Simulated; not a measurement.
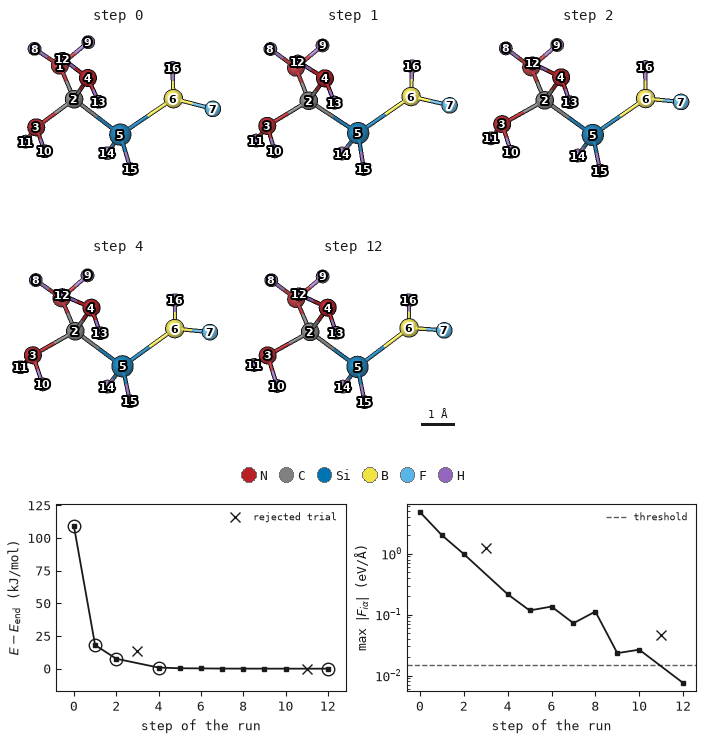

Frames of a relaxation of CH9BFN3Si, marked on the history of the run. Style: ball-and-stick. Shown at a tilt.

The run was meant to prepare an end point of a later path (torsion) calculation, from a guessed geometry; whether the relaxed structure still is that end point isn't judged here.

Computed with an electronic-structure code, RKS PBE0-D4/STO-3G. Settings: no spin polarisation; force threshold 0.015 eV/Å; at most 40 steps.

> Describe the path.

The largest move after the best rigid fit is that of F7, 0.32 Å. By element the largest moves are F 0.32 Å, H 0.31 Å, N 0.18 Å, Si 0.08 Å, B 0.07 Å, C 0.06 Å. Some distances before and after: B6–F7 1.430 → 1.310 Å, N1–H9 1.123 → 1.056 Å, C2–N3 1.453 → 1.517 Å, N1–H8 0.995 → 1.058 Å. Bond angles that change, for instance: H12–N4–H13 115.8° → 101.3°, N3–C2–Si5 108.5° → 117.6°, H10–N3–H11 110.6° → 102.6°. The energy falls by 109.1 kJ/mol in 10 accepted moves (12 points after the start). The largest force component goes from 4.8 to 0.0076 eV/Å. The line search rejected the trial steps at points 3, 11 of the run, counted from 0. Cost: 42 s on 1 thread of Intel(R) Xeon(R) 6975P-C (Granite Rapids), on a shared host, peak memory 0.2 GiB. From step 0 to 1: F and H atoms move most (0.15 Å), energy −91.0 kJ/mol. From step 1 to 2: F7 moves most (0.18 Å), energy −10.5 kJ/mol. From step 2 to 4: H atoms move most (0.10 Å), energy −6.75 kJ/mol. From step 4 to 12: H11 moves most (0.09 Å), energy −0.86 kJ/mol.

| step | E − E(0), kJ/mol | largest force component, eV/Å | note |
| --- | --- | --- | --- |
| 0 | 0.00 | 4.8132 |  |
| 1 | -90.97 | 2.0066 |  |
| 2 | -101.45 | 0.9864 |  |
| 3 | -95.32 | 1.2575 | rejected |
| 4 | -108.19 | 0.2159 |  |
| 5 | -108.72 | 0.1170 |  |
| 6 | -108.83 | 0.1355 |  |
| 7 | -108.97 | 0.0723 |  |
| 8 | -109.00 | 0.1122 |  |
| 9 | -109.03 | 0.0233 |  |
| 10 | -109.03 | 0.0266 |  |
| 11 | -109.03 | 0.0455 | rejected |
| 12 | -109.05 | 0.0076 |  |

Limits of the set-up: STO-3G is a minimal basis, so the numbers are rough.
